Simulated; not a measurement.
# Lattice dynamics of PbO (model cell, started as CsCl type), part 2 of 2

Aim: the vibrations of PbO (model cell, started as CsCl type), their spectra, and whether the structure is stable.

DFT LDA, scalar-relativistic, plane waves, PAW.

So far. Step 4 (Tight relaxation): The forces vanish by symmetry and the pressure is 0.001 GPa, within the tolerances set. The cell now holds 15.25 Å³/atom. The relaxed cell has a = 3.124 Å (conventional setting).

The structure was built from a prototype and need not be the compound's stable phase.

## 5. Zone-centre response

The zone centre comes first: it holds the modes that light can see, as far as symmetry allows. No field response is asked.

Input file input.yaml:

```yaml
crystal:
  lattice:
    - [3.1241775346, 0.0, 0.0]
    - [0.0, 3.1241775346, 0.0]
    - [0.0, 0.0, 3.1241775346]
  atoms:
    - { symbol: Pb, position: [0.0, 0.0, 0.0] }
    - { symbol: O, position: [0.5, 0.5, 0.5] }
kpoints:
  mp_grid: { grid: [12, 12, 12] }
hamiltonian:
  xc: lda
scf:
  occupations: { method: fixed }
output:
  eigenvalues: true
phonons:
  method: dfpt
```

Command:

```
> dft run input.yaml --threads 4 --pin off --max-ram 7168MiB --backend cpu --events-out ev --progress --plain --runs-dir out
```

Numbers of over 12 decimals in the logs are rounded to 6 here.

Output:

```text
[...]
Crystal: 2 atoms, lattice volume = 30.493 Å³
Basis set: ecut = 420 eV, 619 PW (Γ), exchange–correlation on 48×48×48 points (8 copies of the dense FFT grid, shifted against one another)
Bands: 14, of which v1, the nominal top of the filled ones, is band 10 counted from 1 (9 counted from 0)
Symmetry: 48 space group operations
k-points: 196 of 1728 (irreducible under 8 space group operations, time reversal used)
[...]
SCF iter   1: F=—  HF=-12156.380078 eV  |F-HF|=—  |Δ(HF+E_count)|=         —  Δρ=1.33e-2  dr2=5.05e-2  ethr=1.77e-3  ⟨swp⟩=4.5  Hψ=13032  notcnv=0  defer=338
[...]
SCF iter   7: F=-12156.367764 eV  HF=-12156.367764 eV  |F-HF|=4.73e-11  |Δ(HF+E_count)|=  3.00e-10  Δρ=6.19e-7  dr2=7.45e-11  ethr=1.00e-12  ⟨swp⟩=8.2  Hψ=19561  notcnv=0
SCF 1 converged in 7 iterations: F = -12156.367764 eV  dr2 = 7.45e-11
[...]
DFPT response loops at Γ: preconditioner auto → none (the input reference at scf.mixing.eps_inf says where Resta's filter doesn't serve); β = 0.50; Broyden in place of MSR1
SCF converged after 7 iterations
Free energy (F): -12156.367764 eV
[...]
Internal energy: -12156.367764 eV  (E = F + TS)
E sigma→0 (E₀):  -12156.367764 eV
Fermi energy:    12.221643 eV
[...]
--- Band table (eV; the first three rows and the last of 196) ---
  k-point 0: bands = [... 6 lower, 3.6696, 9.9713, 9.9713, 9.9713, 20.9754, 20.9754, 20.9754, 21.8757]
  k-point 1: bands = [... 6 lower, 3.5951, 9.9922, 10.0277, 10.0277, 19.6352, 20.9326, 20.9326, 21.9164]
  k-point 2: bands = [... 6 lower, 3.3906, 10.0713, 10.1847, 10.1847, 17.8543, 20.8000, 20.8000, 22.0375]
  k-point 195: bands = [... 6 lower, 8.9149, 9.5469, 9.5469, 9.5469, 12.5560, 12.5560, 12.5560, 25.6877]
--- Phonons (Γ-DFPT): 2 representative perturbations + reference, on 196 of 1728 k-points (Σ response iterations 7) ---
  k mesh reduced under 8 symmetry operations, with k and −k counted as one. Each operation leaves every solved perturbation unchanged. A smaller set is not used because it would not reduce the number of displacements times k-points to solve
  ASR residual: 4.007e-4 → 0.000e0 eV/Å²; symmetrization residual: 7.538e-8 eV/Å²
  ASR residual per site (eV/Å²): 4.01e-4 1.96e-4
  Γ frequencies (cm⁻¹): -207.93 -207.93 -207.93 0.00 0.00 0.00
  non-analytic LO–TO correction: not included (Born effective charges unavailable; polar crystals: no LO–TO splitting at Γ)
```

The job ended after 5.2 s (4 threads of Arm Neoverse V2, shared host; peak memory 0.54 GiB).

This step gave:

| Quantity | Value |
| --- | --- |
| sum-rule residual before enforcement | 4.01e-4 eV/Å² |
| point group | m-3m |
| highest optical mode at the zone centre (no LO-TO term) | -207.9 cm⁻¹ |
| lowest optical zone-centre mode | -207.9 cm⁻¹ |

Without the LO-TO term. Patterns of degenerate modes are one choice out of their space. Modes at Γ, with each element's share of the kinetic energy (negative means imaginary):

```csv
mode,frequency (cm⁻¹),symmetry,Pb %,O %
1,-207.9,T1u,7,93
2,-207.9,T1u,7,93
3,-207.9,T1u,7,93
4,0.0,acoustic,93,7
5,0.0,acoustic,93,7
6,0.0,acoustic,93,7
```

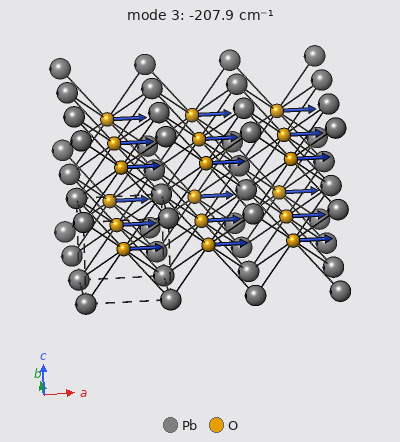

Displacement patterns of mode 3 at Γ; arrows are exaggerated. 3×3×2 cells are drawn. Some periodic images of atoms are drawn too.

Before it was imposed, the acoustic sum rule was missed by 4.0e-4 eV/Å². Small misses are needed for a sound result but don't prove that mesh and cutoff are converged. The lowest optical mode is imaginary, 207.9i cm⁻¹, so the energy falls along it.

## 6. The dispersion

Stability and thermal properties need the whole zone. Linear response on a 4×4×4 q mesh gives force constants as far as a supercell of that size would.

Changes to input.yaml since step 5:

```diff
@@ -18 +18,8 @@
   method: dfpt
+  qmesh: [4, 4, 4]
+  temperatures: { t_max: 1000, t_step: 50 }
+  qpath:
+    path:
+      - [[0.0, 0.0, 0.0], [0.0, 0.5, 0.0], [0.5, 0.5, 0.0], [0.0, 0.0, 0.0], [0.5, 0.5, 0.5], [0.0, 0.5, 0.0]]
+      - [[0.5, 0.5, 0.5], [0.5, 0.5, 0.0]]
+    npoints: 10
```

Output:

```text
[...]
Crystal: 2 atoms, lattice volume = 30.493 Å³
Basis set: ecut = 420 eV, 619 PW (Γ), exchange–correlation on 48×48×48 points (8 copies of the dense FFT grid, shifted against one another)
Bands: 14, of which v1, the nominal top of the filled ones, is band 10 counted from 1 (9 counted from 0)
Symmetry: 48 space group operations
k-points: 84 of 1728
[...]
SCF iter   1: F=—  HF=-12156.380067 eV  |F-HF|=—  |Δ(HF+E_count)|=         —  Δρ=1.32e-2  dr2=4.95e-2  ethr=1.77e-3  ⟨swp⟩=4.5  Hψ=5581  notcnv=0  defer=142
[...]
SCF iter   8: F=-12156.367764 eV  HF=-12156.367764 eV  |F-HF|=1.82e-12  |Δ(HF+E_count)|=  1.82e-11  Δρ=1.99e-8  dr2=9.01e-14  ethr=1.00e-12  ⟨swp⟩=8.0  Hψ=7023  notcnv=0
SCF 1 converged in 8 iterations: F = -12156.367764 eV  dr2 = 9.01e-14
[...]
k-points: 196 of 1728 (irreducible under 8 space group operations, time reversal used)
[...]
SCF iter   3: F=-12156.367764 eV  HF=-12156.367764 eV  |F-HF|=3.64e-12  |Δ(HF+E_count)|=  1.46e-11  Δρ=1.44e-7  dr2=3.53e-12  ethr=1.00e-12  ⟨swp⟩=1.0  Hψ=6272  notcnv=0
SCF 2 converged in 3 iterations: F = -12156.367764 eV  dr2 = 3.53e-12
NSCF: frozen V_eff on 196 k-points
[...]
phonons: the run's symmetry doesn't show that the Born effective charges vanish, and it interpolates frequencies without the dipole-dipole term. In a polar insulator or semiconductor they then lack LO-TO splitting, and the branches near Gamma, sound speeds, density of states, thermodynamics and thermal conductivity can be off. Where the input admits it, phonons.dielectric: true or phonons.non_analytic_term supplies t [...]
[...]
DFPT response loops at q = (0, 0, 0.25) (fractional): preconditioner auto → Resta (q_TF=auto, 2.543 Å⁻¹)  ε∞=28.1 (no band partly filled); β = 1.00, the filter's whole step (`scf.mixing.beta` (0.50) is not read by the response loops at its default; to damp them type it under 1.00, their step now; it binds the ground state too); Broyden in place of MSR1
[...]
SCF converged after 8 iterations
Free energy (F): -12156.367764 eV
[...]
Internal energy: -12156.367764 eV  (E = F + TS)
E sigma→0 (E₀):  -12156.367764 eV
Fermi energy:    12.221645 eV
[...]
--- Band table (eV; the first three rows and the last of 84) ---
  k-point 0: bands = [... 6 lower, 3.6696, 9.9713, 9.9713, 9.9713, 20.9754, 20.9754, 20.9754, 21.8757]
  k-point 1: bands = [... 6 lower, 3.5951, 9.9923, 10.0277, 10.0277, 19.6352, 20.9326, 20.9326, 21.9164]
  k-point 2: bands = [... 6 lower, 3.3906, 10.0713, 10.1847, 10.1847, 17.8543, 20.8000, 20.8000, 22.0375]
  k-point 83: bands = [... 6 lower, 8.9149, 9.5469, 9.5469, 9.5469, 12.5560, 12.5560, 12.5560, 25.6877]
--- Phonons (Γ-DFPT): 2 representative perturbations + reference (Σ response iterations 7) ---
  ASR residual: 2.664e-5 → 0.000e0 eV/Å²; symmetrization residual: 1.087e-6 eV/Å²
  ASR residual per site (eV/Å²): 2.66e-5 1.03e-5
  Γ frequencies (cm⁻¹): -207.93 -207.93 -207.93 0.00 0.00 0.00
--- Phonons (arbitrary-q DFPT): 10 irreducible q on the 4×4×4 mesh ---
  q = [0.0000, 0.0000, 0.0000] (star 1, of the zone-centre solve; hermiticity 9.20e-7, symmetrization 4.73e-12): -207.93 -207.93 -207.93 -0.00 0.00 0.00
  q = [0.0000, 0.0000, 0.2500] (star 6, 4 solved perturbations in 1848 linear systems a pass and spin channel, the states on 588 of 1728 k-point pairs; hermiticity 6.88e-7, symmetrization 3.69e-14): -111.16 -111.16 44.51 44.51 107.67 344.61
[...]
q = [0.0000, 0.2500, -0.5000] (star 12, 6 solved perturbations on 588 of 1728 k-point pairs; hermiticity 4.11e-7, symmetrization 2.32e-14): -71.15 50.55 58.77 62.97 138.01 263.04
[...]
sum rule: each row above includes the acoustic sum rule's correction from the zone centre's row sums; it moved no ω² by more than (0.42 cm⁻¹)²
  mesh force constants: q→R imaginary residual 2.16e-18; ASR residual 2.664e-5 → 0.000e0 eV/Å²; symmetrization residual 4.441e-15 eV/Å²
  interpolated dispersion: 62 rows × 6 modes
  density of states and harmonic sums: on the 20×20×20 q-mesh, interpolated from the force constants of a 4×4×4 supercell (no non-analytic term)
  largest difference from the sums on the solved wave vectors: F 9.14e-2 eV, S 1.26e-4 and C_V 3.43e-5 eV/K
  zero-point energy: 0.036268 eV/cell   skipped modes (ω ≤ 0): 541, of them read as no rigid motion or as one in doubt: 538 (1.898e0 modes/cell left out, lowest -207.93 cm⁻¹)   left out of the sums: 3.16e-1 of the cell's modes: C_V's classical limit lies that fraction below 3 k_B per atom; for a crystal, a wire or a layer, F and S can be off by more, and a phonons.interpolated_qmesh denser along its periods is the remedy for the sampling
```

The job ended after 2.4 min (4 threads; peak memory 1.3 GiB).

Numbers from this step:

```
sum-rule residual before enforcement                    : 2.66e-5 eV/Å²
lowest frequency on the path                            : -207.9 cm⁻¹
highest frequency on the path or at a solved wavevector : 383.9 cm⁻¹
lowest mode on the q mesh (acoustic modes at Γ apart)   : -207.9 cm⁻¹
```

Frequencies (cm⁻¹) solved at each irreducible wavevector; negative means imaginary. Frequencies by wavevector, by row:

```csv
q in reciprocal lattice units,star,mode 1,mode 2,mode 3,mode 4,mode 5,mode 6
0 0 0,1,-207.9,-207.9,-207.9,0,0,0
0 0 0.25,6,-111.2,-111.2,44.5,44.5,107.7,344.6
0 0 -0.5,3,-62.3,-62.3,137.5,137.5,150.9,367.7
0 0.25 0.25,12,-177.3,-94.7,47.6,93.4,101.7,307.2
0 0.25 -0.5,12,-71.2,50.5,58.8,63,138,263
0 -0.5 -0.5,3,-205.8,-205.8,-129,-79.6,120.7,120.7
0.25 0.25 0.25,8,31.4,31.4,65,146.7,146.7,218.6
0.25 0.25 -0.5,12,-158.3,-31.2,54.6,130,202,236.4
0.25 -0.5 -0.5,6,48.7,97,97,192.5,192.5,208.9
-0.5 -0.5 -0.5,1,101.3,101.3,101.3,281.1,281.1,281.1
```

Interpolated from a 4×4×4 q mesh, without the LO-TO term. Phonon branches along the path, in cm⁻¹:

| point | branch 1 | branch 2 | branch 3 | branch 4 | branch 5 | branch 6 |
| --- | --- | --- | --- | --- | --- | --- |
| Γ | -208 | -208 | -208 | 0 | 0 | 0 |
| X | -62 | -62 | 138 | 138 | 151 | 368 |
| M | -206 | -206 | -129 | -80 | 121 | 121 |
| Γ | -208 | -208 | -208 | 0 | 0 | 0 |
| R | 101 | 101 | 101 | 281 | 281 | 281 |
| X | -62 | -62 | 138 | 138 | 151 | 368 |
| jump to R | 101 | 101 | 101 | 281 | 281 | 281 |
| M | -206 | -206 | -129 | -80 | 121 | 121 |

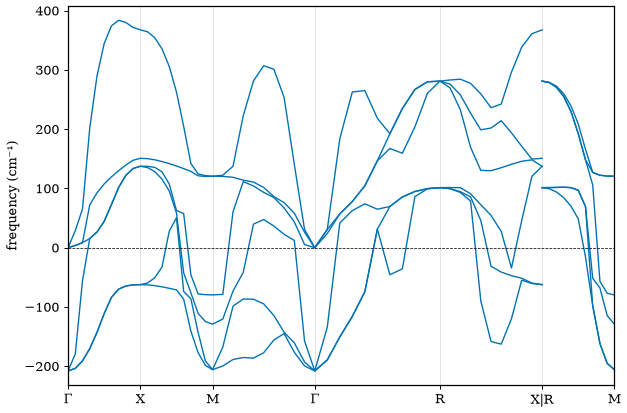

Phonon branches along the path.

The phonon density of states has structure finer than the step of the table below, so its rows give means over 50 cm⁻¹, whole bins alone (the curve runs from -208 to 388 cm⁻¹). Peaks (cm⁻¹: height): -137.5: 0.0160, -62.5: 0.0220, 52.5: 0.0269, 97.5: 0.0228, 127.5: 0.0433.

Tetrahedra on a 20×20×20 mesh, mean over bins of 5 cm-1. Interpolated from a 4×4×4 q mesh. The phonon density of states by wavenumber; means over each step:

```csv
wavenumber (cm⁻¹),phonon density of states (1/cm⁻¹/cell)
-150,0.0113
-100,0.0103
-50,0.0133
0,0.00468
50,0.0174
100,0.0208
150,0.0175
200,0.00718
250,0.00821
300,0.00528
350,0.00281
```

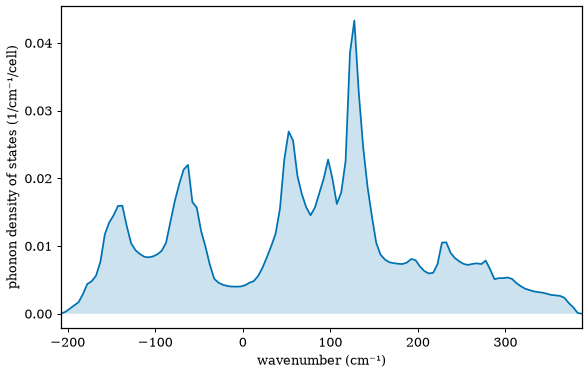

Phonon density of states against wavenumber.

The partial phonon density of states has structure finer than the step of the table below, so its rows give means over 25 cm⁻¹, whole bins alone (the curve runs from -218 to 405 cm⁻¹). Peaks (cm⁻¹: height): O -155.2: 0.0141, 52.5: 0.00747, 123.0: 0.00899, 193.5: 0.00834, 228.8: 0.0105, 295.4: 0.00731; Pb -65.1: 0.0198, 52.5: 0.0211, 95.6: 0.0167, 126.9: 0.0314.

Phonopy on the run's constants, 19x19x19 mesh, Gaussian sigma 4.5 cm-1. Interpolated from a 4×4×4 q mesh. The partial phonon density of states by wavenumber; means over each step; values in 1/cm⁻¹/cell:

```csv
wavenumber (cm⁻¹),O,Pb
-200,9.0e-4,6.5e-5
-175,0.00422,4.2e-4
-150,0.0122,0.00151
-125,0.00842,0.00174
-100,0.00611,0.00287
-75,0.00410,0.0140
-50,0.00189,0.0117
-25,0.00150,0.00467
0,2.4e-4,9.6e-4
25,0.00171,0.00641
50,0.00528,0.0154
75,0.00433,0.0132
100,0.00509,0.0146
125,0.00764,0.0240
150,0.00750,0.00656
175,0.00624,6.2e-4
200,0.00704,4.6e-4
225,0.00826,2.3e-4
250,0.00753,1.6e-4
275,0.00641,1.3e-4
300,0.00554,1.5e-4
325,0.00350,8.0e-5
350,0.00295,6.4e-5
375,0.00139,3.1e-5
```

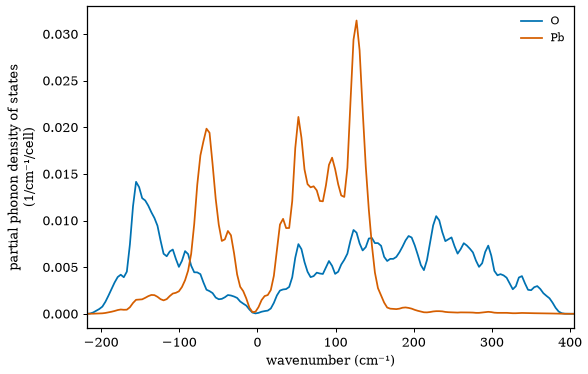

Partial phonon density of states against wavenumber.

Second derivatives of the energy by pair, one row for each kind of neighbour of each atom listed. Each entry sums the pair over the periodic images of the supercell that the q mesh stands for, and in a polar crystal it holds the long-range dipole part too. Force constants by pair, by row:

```csv
atom,neighbour,distance (Å),third of the trace (eV/Å²),along the pair's line (eV/Å²)
Pb1,itself,0,4.256,–
Pb1,O,2.706,0.0417,0.8174
Pb1,Pb,3.124,-0.565,-3.6
Pb1,Pb,4.418,-0.055,-0.6115
Pb1,O,5.181,0.0188,0.2601
Pb1,Pb,5.411,-0.1228,-0.4761
Pb1,Pb,6.248,-0.0715,-0.3053
Pb1,O,6.809,0.0349,0.1396
Pb1,Pb,6.986,-0.043,-0.1353
O2,itself,0,1.461,–
O2,Pb,2.706,0.0417,0.8174
O2,O,3.124,-0.0512,-0.6729
O2,O,4.418,0.0512,-0.2866
O2,Pb,5.181,0.0188,0.2601
O2,O,5.411,-0.3575,-1.087
O2,O,6.248,-0.0262,-0.265
O2,Pb,6.809,0.0349,0.1396
O2,O,6.986,-0.0181,-0.0956
```

Symmetry leaves 10 wavevectors to solve. The lowest mode among them, the acoustic zeros apart, lies at Γ and is imaginary, 207.9i cm⁻¹, so the energy falls along it.

## 7. Isotope substitution, element O, natural mass 15.999 amu

An isotope changes the mass and not the force constants, so no new electronic calculation is needed; the shifts show which modes move this element.

The same force constants with the mass of O changed from 15.999 to 17.999 u (phonopy, no LO-TO term). Both lists are sorted by frequency; levels can cross, so a row need not hold one and the same mode. Modes under 3 cm⁻¹ are left out. Isotope shifts, by row:

```csv
q,rank,natural mass (cm⁻¹),changed mass (cm⁻¹)
0 0 0,1,-207.9,-196.9
0 0 0,2,-207.9,-196.9
0 0 0,3,-207.9,-196.9
0 0 0.25,1,-111.2,-107.2
0 0 0.25,2,-111.2,-107.2
0 0 0.25,3,44.51,43.51
0 0 0.25,4,44.51,43.51
0 0 0.25,5,107.7,107.4
0 0 0.25,6,344.6,325.6
0 0 -0.5,1,-62.28,-62.28
0 0 -0.5,2,-62.28,-62.28
0 0 -0.5,3,137.5,129.6
0 0 -0.5,4,137.5,129.6
0 0 -0.5,5,150.9,150.9
0 0 -0.5,6,367.7,346.7
0 0.25 0.25,1,-177.3,-168.2
0 0.25 0.25,2,-94.71,-92.45
0 0.25 0.25,3,47.63,46
0 0.25 0.25,4,93.38,92.81
0 0.25 0.25,5,101.7,101.5
0 0.25 0.25,6,307.2,290.1
```

A mode of this element alone would shift by -5.72 %.

## 8. Another isotope, element Pb, natural mass 207.2 amu

The same for Pb, from 207.20 to 203.97 u.

The same force constants with the mass of Pb changed from 207.200 to 203.973 u (phonopy, no LO-TO term). Both lists are sorted by frequency; levels can cross, so a row need not hold one and the same mode. Modes under 3 cm⁻¹ are left out. Isotope shifts, by row:

```csv
q,rank,natural mass (cm⁻¹),changed mass (cm⁻¹)
0 0 0,1,-207.9,-208.1
0 0 0,2,-207.9,-208.1
0 0 0,3,-207.9,-208.1
0 0 0.25,1,-111.2,-111.5
0 0 0.25,2,-111.2,-111.5
0 0 0.25,3,44.51,44.73
0 0 0.25,4,44.51,44.73
0 0 0.25,5,107.7,108.5
0 0 0.25,6,344.6,344.7
0 0 -0.5,1,-62.28,-62.77
0 0 -0.5,2,-62.28,-62.77
0 0 -0.5,3,137.5,137.5
0 0 -0.5,4,137.5,137.5
0 0 -0.5,5,150.9,152.1
0 0 -0.5,6,367.7,367.7
0 0.25 0.25,1,-177.3,-177.5
0 0.25 0.25,2,-94.71,-95.14
0 0.25 0.25,3,47.63,47.78
0 0.25 0.25,4,93.38,94.04
0 0.25 0.25,5,101.7,102.5
0 0.25 0.25,6,307.2,307.2
```

A mode of this element alone would shift by +0.79 %.

## 9. Outcome

- space group after relaxation (within 0.01 Å): Pm-3m
- volume per atom: 15.2 Å³
- gap on the k-mesh: 0.0758 eV
- highest optical mode at the zone centre (no LO-TO term): -208 cm⁻¹
- lowest optical zone-centre mode: -208 cm⁻¹
- lowest mode on the q mesh (acoustic modes at Γ apart): -208 cm⁻¹
- highest frequency on the path or at a solved wavevector: 384 cm⁻¹
- imaginary modes on the 4×4×4 q mesh: yes

**Reading.** Modes are clearly imaginary (beyond 10i cm⁻¹) at 7 of the 10 irreducible wavevectors, most at Γ (207.9i cm⁻¹), so this structure is not a minimum of the energy. Without the field, the optical modes at Γ form one degenerate level at -208 cm⁻¹ (negative means imaginary). Where the field response was not run the interpolation lacks the dipole term, so the LO-TO splitting is missing from branches, density of states and sums. Spin-orbit coupling is left out, which can matter for the heavy elements here. The starting cell was built on a prototype and not taken from a measurement, so the phase need not exist. These are harmonic frequencies at zero temperature: anharmonic shifts, linewidths and thermal expansion are left out.

[Logs are printed without paths, hosts, clocks, repeated set-up lines and the standing remarks that a program may print on its own settings, such as how far it seeks lower states.]

[Hosts, paths, dates, database ids (printed as entryN), source tags and the programs' standing remarks are cut or masked in the printed files.]
